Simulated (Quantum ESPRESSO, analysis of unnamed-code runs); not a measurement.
# SiC (F-43m):N_C (0), modes by finite differences (Quantum ESPRESSO), part 2 of 2

Aim: the highest vibrational modes at N_C in SiC (F-43m), charge 0, from forces under small displacements. Model: a cell of 54 host atoms with 1 C taken out and 1 N put in.

Quantum ESPRESSO 7.5; Quantum ESPRESSO plane-wave DFT, PBE, GBRV 1.5 PBE potentials; relaxation and finite-displacement force constants of a defect supercell.

So far: Starting point; Relaxation.

## Step 2: Relaxation (continued)

Level of this step: Quantum ESPRESSO plane-wave DFT, PBE, GBRV 1.5 PBE potentials; relaxation of all atoms of a defect supercell at fixed charge in a uniform background (Quantum ESPRESSO).

Relaxation path:

```
step  energy less that of the first step (eV)
   0                                   0.0000
   1                                  -0.4672
   2                                  -0.5309
   3                                  -0.5391
   4                                  -0.5449
   5                                  -0.5465
   6                                  -0.5477
   7                                  -0.5482
   8                                  -0.5485
   9                                  -0.5487
  10                                  -0.5488
```

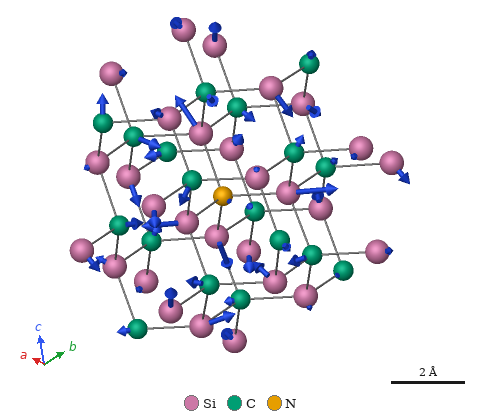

Displacements in the relaxation near the centre, exaggerated; the longest in the cell stands for 0.06 Å.

The atoms that moved most (Å):

```
atom      dx      dy      dz  length
Si33   0.036  -0.027   0.046   0.064
Si27  -0.024  -0.045  -0.018   0.054
Si45  -0.030   0.045   0.001   0.054
Si29   0.019   0.039  -0.024   0.050
 Si7   0.023   0.028   0.026   0.044
Si43   0.031  -0.013   0.024   0.041
 C24   0.007  -0.016   0.035   0.040
 Si9  -0.016   0.003   0.035   0.039
```

First to last step the energy falls by 0.549 eV; the largest move, 0.06 Å, is that of Si33.

## Step 3: Displaced atoms

Forces at +u and −u give one row of force constants by a central difference; the threshold is tighter, since small differences of forces are read.

5 atoms, the light atom and those nearest to it (Si27, N28, Si29, Si33 and Si45) are moved by ±0.015 Å along x, y and z, one at a time: 30 runs. The first:

The input, pw.in:

```
&CONTROL
  calculation = 'scf'
  prefix = 'pwscf'
  outdir = './tmp'
  pseudo_dir = './pseudo'
  tprnfor = .true.
  disk_io = 'low'
/
&SYSTEM
  ibrav = 0
  nat = 54
  ntyp = 3
  ecutwfc = 45
  ecutrho = 360
  nbnd = 117
  occupations = 'smearing'
  smearing = 'fd'
  degauss = 0.00073499
  nspin = 2
  starting_magnetization(1) = 0.125
  starting_magnetization(2) = 0.125
  starting_magnetization(3) = 0.1
  tot_magnetization = 1
  nosym = .true.
/
&ELECTRONS
  conv_thr = 1d-09
  electron_maxstep = 100
  mixing_beta = 0.3
  startingpot = 'file'
  startingwfc = 'file'
/
ATOMIC_SPECIES
Si    28.0850 si_pbe_v1.uspp.F.UPF
C     12.0110 c_pbe_v1.2.uspp.F.UPF
N     14.0070 n_pbe_v1.2.uspp.F.UPF
CELL_PARAMETERS angstrom
   0.0000000000    6.5673021532    6.5673021532
   6.5673021532    0.0000000000    6.5673021532
   6.5673021532    6.5673021532    0.0000000000
ATOMIC_POSITIONS angstrom
Si    -0.0141878037   -0.0087278246   -0.0105765699
C      1.0850965110    1.0912223928    1.0889126572
[... 24 atom lines left out ...]
Si     4.3652097612    4.3559535182    4.3536070550
N      5.4676332264    5.4728323977    5.4708156271
Si     6.5837172778    6.5898178240    4.3539250072
[... 3 atom lines left out ...]
Si     6.5839663443    4.3566289675    6.5881483434
C      7.6486755376    5.4727798574    7.6529612260
[... 10 atom lines left out ...]
Si     4.3500556632    6.5890121542    6.5872521511
[... 8 atom lines left out ...]
C      9.8439383593    9.8500249735    9.8484687095
K_POINTS gamma
```

On the command line:

```bash
OMP_NUM_THREADS=1 mpirun -n 4 pw.x -in pw.in > pw.out
```

What it wrote:

```text
[shortened: banners, details of potentials and solvers, and blank lines are left out]
[banner, memory and clock lines left out]
     gamma-point specific algorithms are used
     bravais-lattice index     =            0
     lattice parameter (alat)  =      17.5510  a.u.
     unit-cell volume          =    3822.8529 (a.u.)^3
     number of atoms/cell      =           54
     number of atomic types    =            3
     number of electrons       =       217.00 (up: 109.00, down: 108.00)
     number of Kohn-Sham states=          117
     kinetic-energy cutoff     =      45.0000  Ry
     charge density cutoff     =     360.0000  Ry
     scf convergence threshold =      1.0E-09
     mixing beta               =       0.3000
     number of iterations used =            8  plain     mixing
     Exchange-correlation= SLA  PW   PBE  PBE
                           (   1   4   3   4   0   0   0)
     crystal axes: (cart. coord. in units of alat)
[...]
total energy              =    -577.86132892 Ry
     estimated scf accuracy    <       0.00243476 Ry
     total magnetization       =     1.00 Bohr mag/cell
[...]
iteration # 10     ecut=    45.00 Ry     beta= 0.30
[...]
k = 0.0000 0.0000 0.0000 (  9790 PWs)   bands (ev):
    -6.8179  -5.5741  -3.9061  -3.9054  -3.9005  -3.8631  -3.8610  -3.8574
[...]
k = 0.0000 0.0000 0.0000 (  9790 PWs)   bands (ev):
    -6.7439  -5.5455  -3.8785  -3.8781  -3.8737  -3.8442  -3.8417  -3.8390
[...]
the spin up/dw Fermi energies are    11.6552   10.6735 ev
!    total energy              =    -577.86166744 Ry
     estimated scf accuracy    <          4.8E-10 Ry
[...]
total magnetization       =     1.00 Bohr mag/cell
     absolute magnetization    =     1.24 Bohr mag/cell
     convergence has been achieved in  10 iterations
     Forces acting on atoms (cartesian axes, Ry/au):
     atom    1 type  1   force =    -0.00001756   -0.00007503   -0.00025402
[...]
Total force =     0.015108     Total SCF correction =     0.000027
```

Force on N28 when it is itself moved (eV/Å):

```
move       Fx       Fy       Fz
  −x   0.1898   0.0008  -0.0022
  +x  -0.2064   0.0011  -0.0018
  −y  -0.0085   0.1992  -0.0023
  +y  -0.0081  -0.1973  -0.0017
  −z  -0.0085   0.0007   0.1962
  +z  -0.0081   0.0012  -0.2002
```

## Step 4: The modes

The force constants among the moved atoms are symmetrised, corrected on the diagonal by the sum over all atoms, weighted by the masses and diagonalised.

Frequencies (cm⁻¹): 326, 326, 327, 436, 436, 436, 457, 458, 490, 490, 490, 523, 577, 578, 578.

The highest, neighbours within 1.3 cm⁻¹ together:

```
mode (cm⁻¹)  modes     mostly on  share
        578      3  N28 and 4 Si   1.00
        523      1    4 Si atoms   1.00
        490      3    4 Si atoms   1.00
        457      2    4 Si atoms   1.00
        436      3  N28 and 4 Si   1.00
```

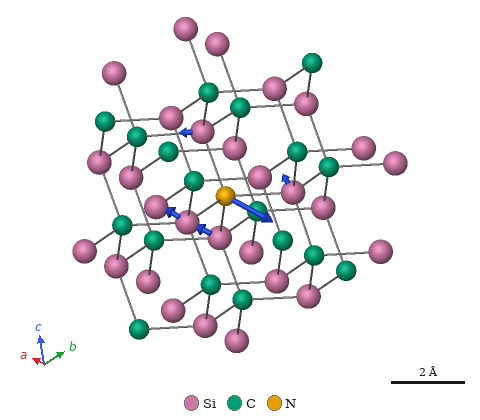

Displacements in the mode at 578 cm⁻¹; arrows are exaggerated.

With one mass changed (modes that lie mostly on that atom and can be followed):

```
atom  new mass (u)  mode (cm⁻¹)  with the new mass (cm⁻¹)  old over new
 N28        15.000          578                       569         1.016
 N28        15.000          578                       568         1.016
 N28        15.000          577                       568         1.016
```

## Step 5: Results

| Property | Result |
| --- | --- |
| atoms displaced | 5 |
| highest modes | 578 (3 modes), 523, 490 (3 modes), 457 (2 modes) cm⁻¹ |
| highest mode lies on | N28 and 4 Si, share 1.00 |

**Reading.** The highest mode lies at 578 cm⁻¹, with a share of 1.00 on N28 and 4 Si. In the relaxed cell the nearest neighbours of N28 are Si33 at 1.93 Å, Si29 at 1.93 Å and Si45 at 1.93 Å. A mass of 15.00 u on N28 moves the 578 cm⁻¹ mode to 569 cm⁻¹, a ratio of 1.016 against 1.035 for the atom alone on a fixed wall. The host's spectrum isn't part of this session; modes inside it are discrete here only because the other atoms are held. Limits: harmonic modes at zero temperature, one cell at the zone centre, and PBE's own bond lengths, which move frequencies by a few per cent; hydrogen in a bridge or a short hydrogen bond is strongly anharmonic, and modes on the outer displaced atoms depend on the cut.

[Logs are printed without paths, hosts, clocks, repeated set-up lines and the standing remarks that a program may print on its own settings, such as how far it seeks lower states.]

[Hosts, paths, dates, database ids (printed as entryN), source tags and the programs' standing remarks are cut or masked in the printed files.]
